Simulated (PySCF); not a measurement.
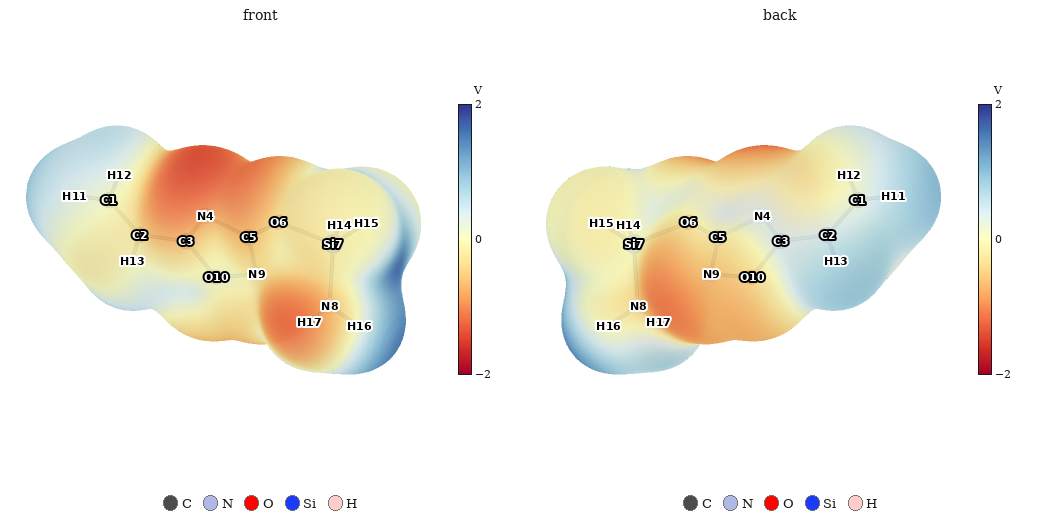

*C4H7N3O2Si. The electrostatic potential painted on the density surface at 0.001 e/bohr³, seen from the front and from behind; the colour scale runs from red (negative) to blue (positive).*

Geometry: GFN2-xTB.

Method: PBE0/pcSseg-1, SCF density, gas phase, non-relativistic in PySCF 2.14.0.

Input

```
{"job": {"kind": "nmr", "xc": "PBE0", "basis": "pcSseg-1"}, "charge": 0, "multiplicity": 1}
C     -3.880739     0.042816     0.392560
C     -2.965498    -0.868281     0.083962
C     -1.567958    -0.538905    -0.041611
N     -0.998833     0.623229     0.113935
C      0.317405     0.355237    -0.111141
O      1.224743     1.273486    -0.037979
Si     2.850282     1.115094    -0.313936
N      3.387399    -0.302674     0.485607
N      0.543259    -0.908180    -0.393178
O     -0.685744    -1.499904    -0.349779
H     -4.922286    -0.211031     0.485823
H     -3.594807     1.067400     0.556420
H     -3.206237    -1.907083    -0.088359
H      3.327006     2.294133     0.390401
H      3.023627     1.164191    -1.768857
H      4.355176    -0.574533     0.445780
H      2.786206    -1.112966     0.439367
```

Command:

```sh
OMP_NUM_THREADS=1 python probes_run.py task.json out
```

Question: Which sites attract a positive test charge, and which a negative one?

Answer: A positive charge is drawn to the negative regions and a negative charge to the positive ones. The most negative region (about −1.4 V) lies over N4, the most positive (about +1.5 V) over Si7 and H16. N4 is a likely acceptor of a hydrogen bond.

The PBE0/pcSseg-1 NMR shielding run behind this (17 atoms in its input) took 94 s on one thread of Arm Neoverse N1, with a peak memory of 0.93 GiB. The host was shared with other jobs.
